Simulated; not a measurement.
## Electronic structure of PtAu₂O₃ in real space

```yaml
crystal:
  lattice:
    - [2.97777, 0.00000, 0.00000]
    - [0.00000, 3.76692, 0.00000]
    - [0.00000, 0.00000, 14.02989]
  atoms:
    - { symbol: Pt, position: [0.00000, 0.00000, 0.00000] }
    - { symbol: Pt, position: [0.50000, 0.50000, 0.50000] }
    - { symbol: Au, position: [0.50000, 0.50000, 0.19738] }
    - { symbol: Au, position: [0.00000, 0.00000, 0.69738] }
    - { symbol: Au, position: [0.00000, 0.00000, 0.30262] }
    - { symbol: Au, position: [0.50000, 0.50000, 0.80262] }
    - { symbol: O, position: [0.00000, 0.50000, 0.00000] }
    - { symbol: O, position: [0.50000, 0.00000, 0.50000] }
    - { symbol: O, position: [0.50000, 0.00000, 0.09557] }
    - { symbol: O, position: [0.00000, 0.50000, 0.59557] }
    - { symbol: O, position: [0.00000, 0.50000, 0.40443] }
    - { symbol: O, position: [0.50000, 0.00000, 0.90443] }
```

Space group Immm; a cell that goes back to a database of computed crystals (as listed there, or changed since), not necessarily the ambient phase; started from the NaPr2Se3-71 prototype, which need not be the ambient phase.

Computed with an electronic-structure code, DFT, r2SCAN+rVV10, plane waves, PAW.

In a PAW calculation such maps are meaningful between the atoms, not at the nuclei.

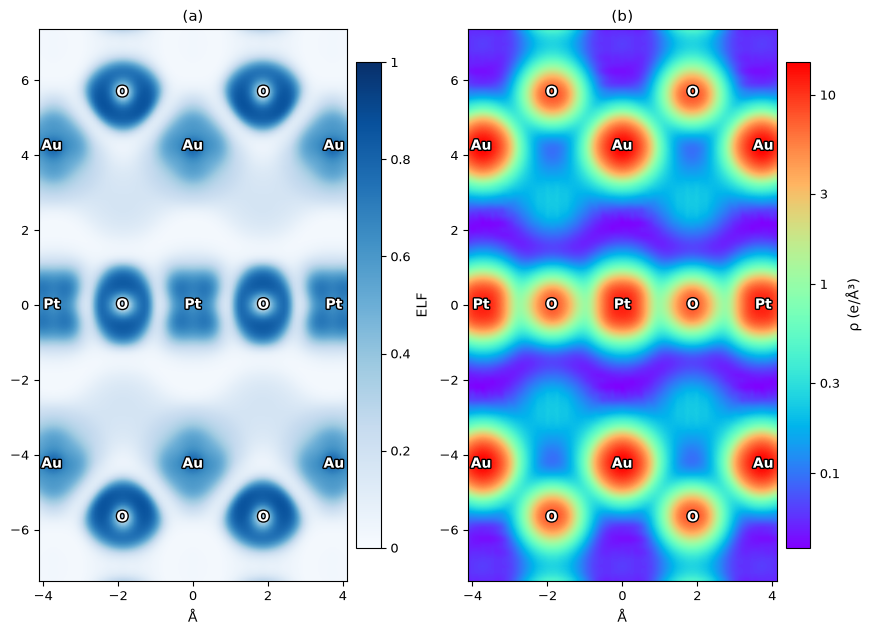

Figure 1. (a) electron localisation function; (b) valence pseudo-density on the (100) plane of the conventional cell.

**Describe what can be read from this map.**

The section cuts through Pt, Au and O sites. Pt–O (1.88 Å): the density is about 1.1 e/Å³ at the midpoint; the ELF peaks at about 0.75 in the valence shell of O, 0.6 Å from its nucleus, and is about 0.20 at the midpoint. Au–O (2.36 Å): the density is about 0.41 e/Å³ at the midpoint; the ELF peaks at about 0.85 in the valence shell of O, 0.6 Å from its nucleus, and drops to about 0.10 between the two atoms. Between the atoms the lowest density in this plane is 0.04 e/Å³. The features right at Pt and Au lie inside the PAW spheres, where the map follows smoothed inner orbitals and isn't to be read closely.

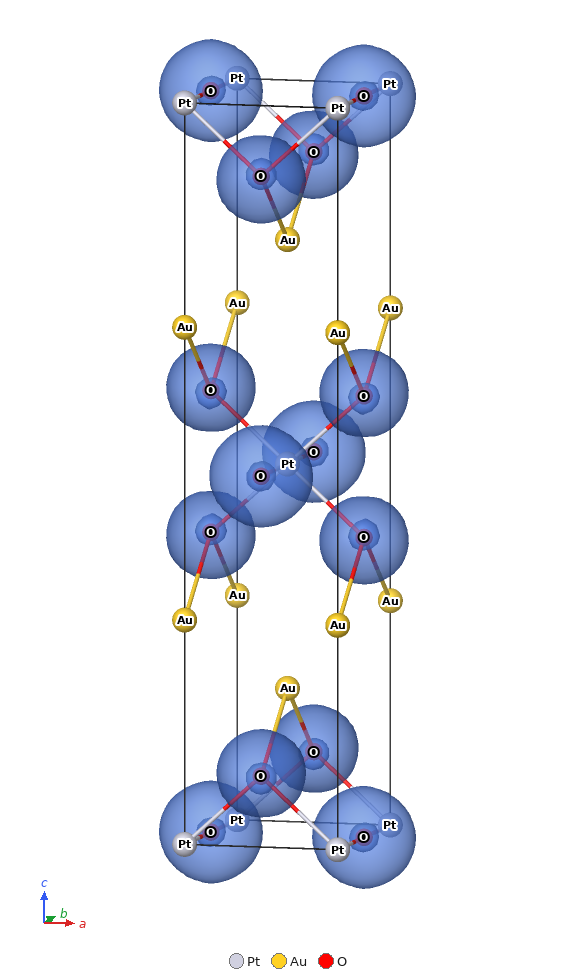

Figure 2. Isosurface of the electron localisation function at 0.6 (blue), seen slightly off an axis. Core shells and regions of very low density are left out. Sticks mark near contacts.

**Describe the localisation domains.**

The ELF exceeds this value in six regions wrapped around O (the valence shell of each), counted in one cell of 12 atoms. Any copies at cell faces, edges or corners count once.

A run of the r2SCAN+rVV10 relaxation behind this (6 atoms in its input) took 2.9 min of wall time on 2 threads of AMD EPYC 7R13 (Zen 3), with a peak memory of 1.1 GiB. Command: `dft run input.yaml --threads 2 --pin off --max-ram 29491MiB --backend cpu --events-out ev --progress --plain --runs-dir out`. The host was shared, so the time is rough. The program was a development build.
